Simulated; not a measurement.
# Formation energy of V_P in InP

A P vacancy (V_P) in InP (F4̄3m), in a supercell of 54 atoms. The total energies were computed with r²SCAN. Formation energies are given under In-rich conditions. The solid line is the lowest formation energy, dotted lines continue each charge state, and the slope is the charge.

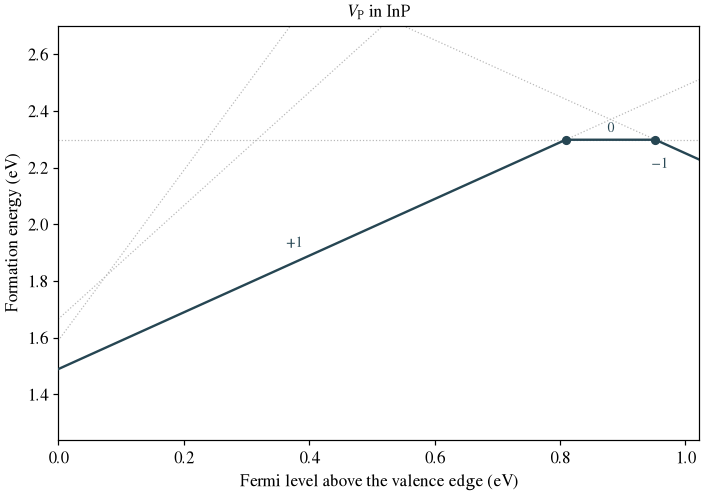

From the valence edge to the conduction edge the lowest charge state goes +1 → 0 → −1. The transition levels are ε(+1/0) = 0.81 eV and ε(0/−1) = 0.95 eV, counted from the valence edge. ε(0/−1) lies so close to a band edge that a cell of 54 atoms can't tell it from a shallow level. ε(+3/+1) lies less than 0.2 eV outside the gap, too little to rule it out inside.

```
charge state  formation energy at the valence edge (eV)  at the conduction edge (eV)
          +3                                       1.59                         4.66
          +2                                       1.67                         3.71
          +1                                       1.49                         2.51
           0                                       2.30                         2.30
          −1                                       3.25                         2.23
```

Charge states from +3 to −1 were run. The corrections for finite cell size reach 0.58 eV. The gap is 1.02 eV in r²SCAN, as a rule still less than the measured one. Compounds other than the host aren't considered in these limits.

Measured cost of this study's runs, whether or not they are used above, all on 4 threads of Arm Neoverse V2, shared host:

| run | level | formula | atoms | charge | k-mesh | cutoff | runs | wall time |
| --- | --- | --- | --- | --- | --- | --- | --- | --- |
| relaxation of atoms | r2SCAN | In27P26 | 53 | -1 to +3 | 2×2×2 | 500 eV | 3 | 10 to 23 min each |
| relaxation of atoms | r2SCAN, spin-polarised | In27P26 | 53 | -1 to +3 | 2×2×2 | 500 eV | 4 | 29 to 36 min each |
| relaxation of atoms | r2SCAN | InP | 2 | 0 | 6×6×6 | 500 eV | 1 | 2.5 s |
| SCF, from a saved state | r2SCAN | In27P26 | 53 | -1 to +3 | 2×2×2 | 500 eV | 3 | 82 to 96 s each |
| SCF, from a saved state | r2SCAN, spin-polarised | In27P26 | 53 | 0 | 2×2×2 | 500 eV | 6 | 6.1 to 7.1 min each |
| SCF and fields at the nuclei, from a saved state | r2SCAN, spin-polarised | In27P26 | 53 | -1 to +3 | 2×2×2 | 500 eV | 4 | 3.2 to 3.5 min each |
| SCF and bands | r2SCAN | InP | 2 | 0 | 6×6×6 | 500 eV | 1 | 2.8 s |
| place-levels (post-processing) | r2SCAN | In27P26 | 53 | 0 | – | – | 1 | 0.66 s |

Each time is that of one step. Some steps read the files of earlier runs, which need not all be listed here.
